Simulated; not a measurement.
GaSb: geometry relaxation (part 1 of 2)

System: GaSb (slab, 2 atoms in the cell).
Method: DFT, PBE, dispersion d3bj, plane waves, PAW, no spin polarisation.

Some settings of this run were made unusual or wrong on purpose. Figures and captions count atoms from 1; the log counts them from 0 in places.

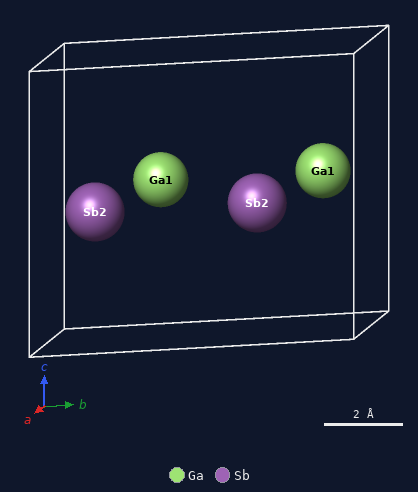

**Figure 1.** The structure as given in the input (spheres-only view of the 1 × 2 repeat of the cell, with the vacuum cut short, seen slightly off an axis; atoms are numbered from 1 in the order of the input).

**Outcome**

- outcome: converged
- electrons treated: 28
- free energy: −10263.8033 eV
- Fermi energy: −4.980 eV
- gap on the k-point mesh: none (metallic)
- final volume: 838.75 Å³
- largest force (length of the vector) at the end: under 0.001 eV/Å
- hardware: 1 thread of Intel Xeon (Granite Rapids), 32 GiB of memory available, shared host
- wall time: 43 s
- peak memory: 0.66 GiB

A setting was made wrong on purpose: one k-point for a small cell (`kpoints.mp_grid.grid`). One point cannot sample the zone of a small cell. The program still converged, but the numbers can't be taken as results for the intended system. The electronic state found may not be the lowest one.

**The input**
```yaml
crystal:
  lattice:
    - [4.4293168774, 0.0, 0.0]
    - [-2.2146584387, 3.8359009372, 0.0]
    - [0.0, 0.0, 28.0]
  atoms:
    - { symbol: Ga, position: [0.3333333333, 0.6666666667, 0.5093214286] }
    - { symbol: Sb, position: [0.6666666667, 0.3333333333, 0.4906785714] }
  periodic: [true, true, false]
basis:
  ecutwfc: 420
kpoints:
  mp_grid: { grid: [1, 1, 1] }
hamiltonian:
  xc: pbe
  dispersion: d3bj
scf:
  occupations: { method: gaussian, width: 0.01 }
  max_iter: 75
output:
  forces: true
  eigenvalues: true
  stress: true
relax:
  adjacent_minimum: "off"
  f_tol: 0.005
  max_steps: 80
  cell: { stress_2d_tol: 0.02 }
```

Launched with:
```bash
dft run input.yaml --threads 1 --pin off --max-ram 2560MiB --backend cpu --events-out ev --progress --plain --runs-dir out
```

**The program's output**
```
The last accepted step is kept in [file] (removed where the run ends without a failure and the disk answers)
Engine: dft, x86_64-unknown-linux-gnu
Pseudopotentials: kind: paw
Pseudopotential: Ga, paw, valence charge 13, recommended cutoff 420 eV (normal), Ga.paw
Pseudopotential: Sb, paw, valence charge 15, recommended cutoff 420 eV (normal), Sb.paw
Functional definition: PBE
  parameter kappa = 0.804
  parameter beta = 0.06672455060314922
  exchange = pbe_x(kappa = kappa, mu = beta*pi^2/3)
  correlation = pbe_c(beta = beta)
Crystal: 2 atoms, lattice volume = 475.732 Å³
Basis set: ecut = 420 eV, 9375 PW (Γ), exchange–correlation on 60×60×384 points (8 copies of the dense FFT grid, shifted against one another)
Bands: 18, of which v1, the nominal top of the filled ones, is band 14 counted from 1 (13 counted from 0)
Symmetry: 6 space group operations
Space group: P3m1 (ITA 156), of the structure as read, at distance tolerance 7.8e-5 Å
k-points: 1
Non-local potential: Ga, projectors of the file, l = 0: 2, l = 1: 2, l = 2: 3, l = 3: 1
Non-local potential: Sb, projectors of the file, l = 0: 2, l = 1: 2, l = 2: 2, l = 3: 2
PAW form: soft (Blöchl's): semilocal exchange-correlation on the pseudo side does not see the compensation charge
PAW one-centre angular grid: Ga, 590 points (default); XC on 64 Gauss nodes
PAW one-centre angular grid: Sb, 590 points (default); XC on 64 Gauss nodes
Initial density: superposition of atomic densities (neutral atoms: chi_scale 0, normalization atom), corrected by the library's trained network
Initial wavefunctions: pseudopotential atomic-orbital guess
Functional: x = pbe(κ = 0.804, μ = 0.2195149727645171), c = pbe(β = 0.06672455060314922)
SCF iter   1: F=—  HF=-10260.491752 eV  |F-HF|=—  |Δ(HF+E_count)|=         —  Δρ=1.29e-2  dr2=8.26e-1  ethr=1.77e-3  ⟨swp⟩=8.0  Hψ=96  notcnv=0
preconditioner: auto → Resta (q_TF=auto, 1.702 Å⁻¹)  ε∞=1.3  [insulator: Δε(μ)=0.558 eV  Ē_g=12.425 eV  σ=0.010 eV  W_gap=1.00  n_scr=44 (ndim 8)  ℏωp=7.2 eV  f_vac=0.819  D(μ)=0.00/eV (n_scr^D=0)  ε∞_Penn≈1.3  vacuum switching on, ρ_ref=1.1e-2 e/Å³]
SCF iter   2: F=—  HF=-10260.327692 eV  |F-HF|=—  |Δ(HF+E_count)|=   1.64e-1  Δρ=6.10e-3  dr2=1.44e-1  ethr=1.77e-3  ⟨swp⟩=4.0  Hψ=40  notcnv=0
SCF iter   3: F=—  HF=-10260.345157 eV  |F-HF|=—  |Δ(HF+E_count)|=   1.75e-2  Δρ=2.48e-3  dr2=1.29e-1  ethr=5.13e-4  ⟨swp⟩=5.0  Hψ=47  notcnv=0
SCF iter   4: F=—  HF=-10260.324459 eV  |F-HF|=—  |Δ(HF+E_count)|=   2.07e-2  Δρ=9.54e-4  dr2=1.07e-2  ethr=4.59e-4  ⟨swp⟩=5.0  Hψ=43  notcnv=0
SCF iter   5: F=—  HF=-10260.323482 eV  |F-HF|=—  |Δ(HF+E_count)|=   9.77e-4  Δρ=2.15e-4  dr2=1.92e-4  ethr=3.81e-5  ⟨swp⟩=3.0  Hψ=38  notcnv=0
SCF iter   6: F=—  HF=-10260.323556 eV  |F-HF|=—  |Δ(HF+E_count)|=   7.39e-5  Δρ=6.34e-5  dr2=1.98e-5  ethr=6.87e-7  ⟨swp⟩=3.0  Hψ=45  notcnv=0
SCF iter   7: F=—  HF=-10260.323627 eV  |F-HF|=—  |Δ(HF+E_count)|=   7.10e-5  Δρ=2.14e-5  dr2=1.83e-6  ethr=7.08e-8  ⟨swp⟩=2.0  Hψ=27  notcnv=0
SCF iter   8: F=—  HF=-10260.323628 eV  |F-HF|=—  |Δ(HF+E_count)|=   9.56e-7  Δρ=7.30e-6  dr2=2.79e-7  ethr=6.55e-9  ⟨swp⟩=3.0  Hψ=36  notcnv=0
SCF iter   9: F=-10260.323628 eV  HF=-10260.323628 eV  |F-HF|=1.16e-9  |Δ(HF+E_count)|=   1.06e-7  Δρ=2.01e-6  dr2=1.75e-8  ethr=3.57e-10  ⟨swp⟩=8.0  Hψ=97  notcnv=0
SCF 1 converged in 9 iterations: F = -10260.323628 eV  dr2 = 1.75e-8
  greatest PAW one-centre occupation: 0.996 electrons in one spin orbital (limit 2), on the Sb atom at site 1 (counted from 0), in its partial waves of l = 2
relax step   1: F+E_penalty+E_count = -10260.32362807 eV  Δ(F+E_penalty+E_count) = +0.000e0 eV  max|allowed force component| = 1.688e0 eV/Å  Δτ_max = 0.0000 Å  P = +5.860 N/m  Ω = 475.732 Å³  fix = [c, alpha, beta]  reactions: c +0.000 N/m  (9 SCF iters, dr2 threshold 1.00e-7 eV, accepted)
Crystal: 2 atoms, lattice volume = 487.594 Å³
Basis set: ecut = 420 eV, 9567 PW (Γ), exchange–correlation on 60×60×384 points (8 copies of the dense FFT grid, shifted against one another)
Initial density: handed on by an earlier stage of this run
Initial wavefunctions: those handed on with the density
iter 1 solved again at ethr=6.31e-4 eV; its pass at ethr=3.10e-3 eV (dr2=1.77e-1 eV) is discarded
SCF iter   1: F=—  HF=-10260.956032 eV  |F-HF|=—  |Δ(HF+E_count)|=         —  Δρ=8.56e-3  dr2=1.77e-1  ethr=6.31e-4  ⟨swp⟩=1.0  Hψ=122  notcnv=0
preconditioner: auto → Resta (q_TF=auto, 1.695 Å⁻¹)  ε∞=1.3  [insulator: Δε(μ)=0.675 eV  Ē_g=12.364 eV  σ=0.010 eV  W_gap=1.00  n_scr=44 (ndim 8)  ℏωp=7.1 eV  f_vac=0.808  D(μ)=0.00/eV (n_scr^D=0)  ε∞_Penn≈1.3  vacuum switching on, ρ_ref=1.1e-2 e/Å³]
SCF iter   2: F=—  HF=-10260.955023 eV  |F-HF|=—  |Δ(HF+E_count)|=   1.01e-3  Δρ=3.88e-3  dr2=1.07e-1  ethr=6.31e-4  ⟨swp⟩=3.0  Hψ=41  notcnv=0
SCF iter   3: F=—  HF=-10260.963117 eV  |F-HF|=—  |Δ(HF+E_count)|=   8.09e-3  Δρ=2.75e-3  dr2=1.19e-1  ethr=3.83e-4  ⟨swp⟩=5.0  Hψ=44  notcnv=0
SCF iter   4: F=—  HF=-10260.950023 eV  |F-HF|=—  |Δ(HF+E_count)|=   1.31e-2  Δρ=5.64e-4  dr2=1.27e-3  ethr=3.83e-4  ⟨swp⟩=3.0  Hψ=28  notcnv=0
SCF iter   5: F=—  HF=-10260.950592 eV  |F-HF|=—  |Δ(HF+E_count)|=   5.69e-4  Δρ=2.21e-4  dr2=1.70e-4  ethr=4.54e-6  ⟨swp⟩=3.0  Hψ=36  notcnv=0
SCF iter   6: F=—  HF=-10260.950733 eV  |F-HF|=—  |Δ(HF+E_count)|=   1.40e-4  Δρ=5.35e-5  dr2=1.07e-5  ethr=6.08e-7  ⟨swp⟩=2.0  Hψ=28  notcnv=0
SCF iter   7: F=—  HF=-10260.950734 eV  |F-HF|=—  |Δ(HF+E_count)|=   1.03e-6  Δρ=8.86e-6  dr2=3.88e-7  ethr=3.82e-8  ⟨swp⟩=3.0  Hψ=28  notcnv=0
iter 8 did not close the SCF: its close was put off until two iterations running show no level that it waits for move by more than its bar (scf_convergence_deferred on its scf_iter line)
SCF iter   8: F=-10260.950734 eV  HF=-10260.950734 eV  |F-HF|=1.23e-8  |Δ(HF+E_count)|=   6.19e-8  Δρ=1.46e-6  dr2=1.15e-8  ethr=7.14e-10  ⟨swp⟩=13.0  Hψ=102  notcnv=0
iter 9 did not close the SCF: its close was put off until two iterations running show no level that it waits for move by more than its bar (scf_convergence_deferred on its scf_iter line)
SCF iter   9: F=-10260.950734 eV  HF=-10260.950734 eV  |F-HF|=1.57e-9  |Δ(HF+E_count)|=   1.69e-8  Δρ=3.45e-7  dr2=4.92e-10  ethr=4.11e-11  ⟨swp⟩=2.0  Hψ=58  notcnv=0
SCF iter  10: F=-10260.950734 eV  HF=-10260.950734 eV  |F-HF|=1.27e-11  |Δ(HF+E_count)|=   1.74e-9  Δρ=6.35e-8  dr2=2.87e-11  ethr=1.76e-12  ⟨swp⟩=1.0  Hψ=50  notcnv=0
SCF 2 converged in 10 iterations: F = -10260.950734 eV  dr2 = 2.87e-11
relax step   2: F+E_penalty+E_count = -10260.95073394 eV  Δ(F+E_penalty+E_count) = -6.271e-1 eV  max|allowed force component| = 4.263e-1 eV/Å  Δτ_max = 0.1950 Å  P = +6.501 N/m  Ω = 487.594 Å³  energy of the carried Pulay correction = -3.300e-4 eV  fix = [c, alpha, beta]  reactions: c +0.000 N/m  (10 SCF iters, dr2 threshold 2.00e-7 eV, accepted)
[... from here on the SCF iterations and repeated set-up lines of each step are left out, up to the last step ...]
SCF 3 converged in 8 iterations: F = -10261.551102 eV  dr2 = 1.15e-8
relax step   3: F+E_penalty+E_count = -10261.55110202 eV  Δ(F+E_penalty+E_count) = -6.004e-1 eV  max|allowed force component| = 3.977e-1 eV/Å  Δτ_max = 0.0975 Å  P = +4.991 N/m  Ω = 534.977 Å³  energy of the carried Pulay correction = -1.571e-3 eV  fix = [c, alpha, beta]  reactions: c +0.000 N/m  (8 SCF iters, dr2 threshold 2.00e-7 eV, accepted)
SCF 4 converged in 18 iterations: F = -10262.052880 eV  dr2 = 7.27e-9
relax step   4: F+E_penalty+E_count = -10262.05287979 eV  Δ(F+E_penalty+E_count) = -5.018e-1 eV  max|allowed force component| = 5.083e-1 eV/Å  Δτ_max = 0.0319 Å  P = +3.921 N/m  Ω = 584.305 Å³  energy of the carried Pulay correction = -2.746e-3 eV  fix = [c, alpha, beta]  reactions: c +0.000 N/m  (18 SCF iters, dr2 threshold 2.00e-7 eV, accepted)
SCF 5 converged in 14 iterations: F = -10262.587014 eV  dr2 = 4.33e-8
relax step   5: F+E_penalty+E_count = -10262.58701400 eV  Δ(F+E_penalty+E_count) = -5.341e-1 eV  max|allowed force component| = 7.137e-1 eV/Å  Δτ_max = 0.0902 Å  P = +3.171 N/m  Ω = 636.639 Å³  energy of the carried Pulay correction = -3.881e-3 eV  fix = [c, alpha, beta]  reactions: c +0.000 N/m  (14 SCF iters, dr2 threshold 2.00e-7 eV, accepted)
SCF 6 converged in 14 iterations: F = -10263.133221 eV  dr2 = 1.21e-7
relax step   6: F+E_penalty+E_count = -10263.13322116 eV  Δ(F+E_penalty+E_count) = -5.462e-1 eV  max|allowed force component| = 6.244e-1 eV/Å  Δτ_max = 0.1743 Å  P = +1.626 N/m  Ω = 691.651 Å³  energy of the carried Pulay correction = -4.966e-3 eV  fix = [c, alpha, beta]  reactions: c +0.000 N/m  (14 SCF iters, dr2 threshold 2.00e-7 eV, accepted)
SCF 7 converged in 14 iterations: F = -10263.373098 eV  dr2 = 1.78e-7
relax step   7: F+E_penalty+E_count = -10263.37309785 eV  Δ(F+E_penalty+E_count) = -2.399e-1 eV  max|allowed force component| = 1.585e-1 eV/Å  Δτ_max = 0.2000 Å  P = -0.274 N/m  Ω = 739.184 Å³  energy of the carried Pulay correction = -5.827e-3 eV  fix = [c, alpha, beta]  reactions: c -0.000 N/m  (14 SCF iters, dr2 threshold 2.00e-7 eV, accepted)
SCF 8 converged in 11 iterations: F = -10263.384011 eV  dr2 = 6.14e-8
relax step   8: F+E_penalty+E_count = -10263.38401110 eV  Δ(F+E_penalty+E_count) = -1.091e-2 eV  max|allowed force component| = 5.412e-3 eV/Å  Δτ_max = 0.0551 Å  P = +0.049 N/m  Ω = 732.058 Å³  energy of the carried Pulay correction = -5.702e-3 eV  fix = [c, alpha, beta]  reactions: c +0.000 N/m  (11 SCF iters, dr2 threshold 2.00e-7 eV, accepted)
SCF 9 converged in 42 iterations: F = -10263.384065 eV  dr2 = 3.58e-10
relax step   9: F+E_penalty+E_count = -10263.38406504 eV  Δ(F+E_penalty+E_count) = -5.394e-5 eV  max|allowed force component| = 1.884e-4 eV/Å  Δτ_max = 0.0019 Å  P = +0.006 N/m  Ω = 733.048 Å³  energy of the carried Pulay correction = -5.720e-3 eV  fix = [c, alpha, beta]  reactions: c +0.000 N/m  (42 SCF iters, dr2 threshold 5.35e-9 eV, accepted)
SCF 10 converged in 18 iterations: F = -10263.617971 eV  dr2 = 1.34e-12
relax step  10: F+E_penalty+E_count = -10263.61797072 eV  Δ(F+E_penalty+E_count) = -2.339e-1 eV  max|allowed force component| = 1.810e-4 eV/Å  Δτ_max = 0.0000 Å  P = +1.890 N/m  Ω = 733.048 Å³  fix = [c, alpha, beta]  reactions: c +0.000 N/m  stress off target by 1.89e0 N/m on what of the cell is left free  SCF on the basis re-selected at this cell (its energy is not comparable with the rows above)  (18 SCF iters)
SCF 11 converged in 37 iterations: F = -10263.777366 eV  dr2 = 1.88e-8
relax step  11: F+E_penalty+E_count = -10263.77736577 eV  Δ(F+E_penalty+E_count) = -1.594e-1 eV  max|allowed force component| = 1.661e-5 eV/Å  Δτ_max = 0.0001 Å  P = +0.550 N/m  Ω = 793.291 Å³  energy of the carried Pulay correction = -9.470e-4 eV  fix = [c, alpha, beta]  reactions: c +0.000 N/m  (37 SCF iters, dr2 threshold 2.00e-7 eV, accepted)
SCF 12 converged in 55 iterations: F = -10263.802073 eV  dr2 = 1.66e-7
relax step  12: F+E_penalty+E_count = -10263.80207344 eV  Δ(F+E_penalty+E_count) = -2.471e-2 eV  max|allowed force component| = 1.096e-5 eV/Å  Δτ_max = 0.0000 Å  P = +0.003 N/m  Ω = 838.755 Å³  energy of the carried Pulay correction = -1.897e-3 eV  fix = [c, alpha, beta]  reactions: c +0.000 N/m  (55 SCF iters, dr2 threshold 2.00e-7 eV, accepted)
iter 1 solved again at ethr=6.87e-4 eV; its pass at ethr=3.10e-3 eV (dr2=1.92e-1 eV) is discarded
```
